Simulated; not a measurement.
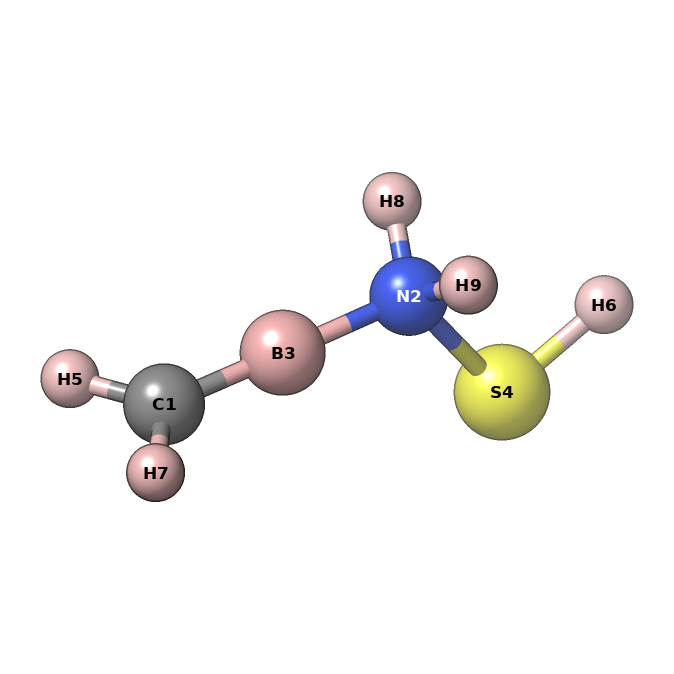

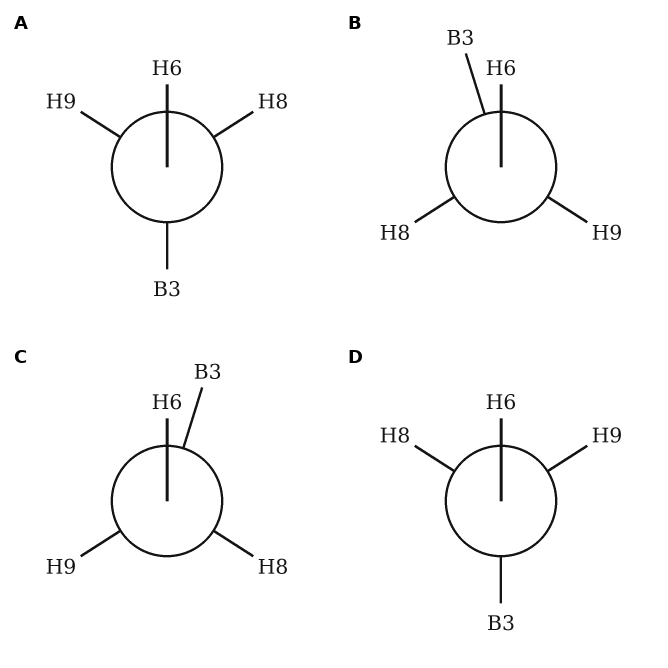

Atoms fade into the background with distance from the viewer. Bonds that would overlap in a projection are set slightly apart. The species has charge +1 and is a spin singlet. The geometry was computed by an optimisation with PBE-D4/def2-SVP. No frequency run is at hand to confirm it as a minimum.

### Which Newman projection shows the view along S4–N2, with S4 in front?

A. The torsion angle H6–S4–N2–B3 is 180°, antiperiplanar (anti).

Cost: the calculation behind this (9 atoms in its input) took 43 s of wall time on 2 threads of Arm Neoverse V1. The host was shared with other jobs. The program was a development build.
